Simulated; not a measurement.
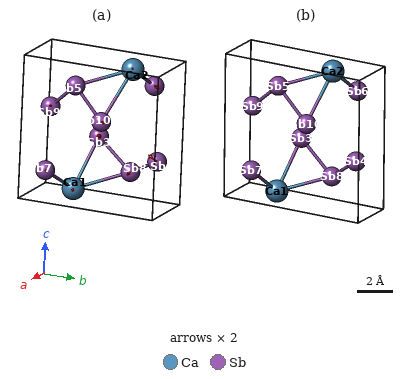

The structure of crystalline CaSb4 (a generated structure, set up in P1) (coarse preliminary run) before (left) and after (right) a relaxation, at one scale. The red arrows give the displacements (the part carried along by the change of the cell is left out), magnified 2 times.

The picture is a ball-and-stick view of the cell of the calculation, seen slightly off an axis.

Method: DFT PBE, scalar-relativistic, plane waves, PAW.

The input:
```yaml
crystal:
  lattice:
    - [-4.9961426839, -2.1446966442, -0.0110728575]
    - [4.9275458145, -6.2718094199, 0.1911801953]
    - [0.5192964398, 1.9398225601, 8.1771647994]
  atoms:
    - { symbol: Ca, position: [0.2225158594, 0.2510525622, 0.0210555262] }
    - { symbol: Ca, position: [0.7523094081, 0.7597251814, -0.0108988053] }
    - { symbol: Sb, position: [0.1184292137, 0.4051292531, 0.3968664659] }
    - { symbol: Sb, position: [0.7008330325, 0.9579674102, 0.3701216635] }
    - { symbol: Sb, position: [0.755948475, 0.3409421776, 0.8125639752] }
    - { symbol: Sb, position: [0.2919241672, 0.8333307982, 0.8345418909] }
    - { symbol: Sb, position: [0.7533738685, 0.14370319, 0.1910852134] }
    - { symbol: Sb, position: [0.2408701233, 0.6727424984, 0.2035989274] }
    - { symbol: Sb, position: [0.3606862634, 0.0840623698, 0.5841482662] }
    - { symbol: Sb, position: [0.8031095889, 0.5513445591, 0.5969168767] }
basis:
  ecutwfc: 420
kpoints:
  mp_grid: { grid: [4, 4, 4] }
hamiltonian:
  xc: pbe
scf:
  occupations: { method: gaussian, width: 0.2 }
  lower_state_search: "off"
output:
  forces: true
  stress: true
  eigenvalues: true
relax:
  adjacent_minimum: "off"
  f_tol: 0.025
  max_steps: 60
  cell: { stress_tol: 0.25 }
```

Run as
```bash
dft run input.yaml --threads 1 --pin off --max-ram 3072MiB --backend cpu --events-out ev --progress --plain --runs-dir out
```

Q: Summarise the run.

A: The run was cut off at its time limit before the relaxation converged, so the last structure is only a point on the way. After 2 geometry steps the energy has fallen by 3.504 eV per cell of the calculation. The largest force component goes from 8.5 to 1.1 eV/Å. The pressure goes from 5.52 to 1.55 GPa. The atom that moves furthest relative to the cell is Sb4 (0.35 Å along [0 −2 1]). Largest moves by element: Sb 0.35 Å, Ca 0.12 Å. Cell: a 5.437 → 5.234 Å (−3.7 %), b 7.978 → 8.015 Å (+0.5 %), c 8.420 → 8.378 Å (−0.5 %), α 96.9° → 100.6°, β 98.6° → 96.7°, γ 104.9° → 103.3°. Volume −3.7 %. Among the contacts that change: Sb4–Sb7 2.235 → 2.711 Å, Ca1–Sb6 3.645 → 3.347 Å, Ca1–Sb9 4.005 → 3.710 Å, Ca1–Sb5 3.572 → 3.349 Å. Among the angles between lasting bonds that change: Sb3–Sb8–Sb4 111.3° → 99.2°, Sb7–Sb4–Sb9 105.0° → 95.1°, Ca2–Sb6–Ca2 122.2° → 113.3°. The space group stays P1 (No. 1). Cost: 9.3 min on 1 thread of Arm Neoverse V2 (shared host), peak memory 0.95 GiB.
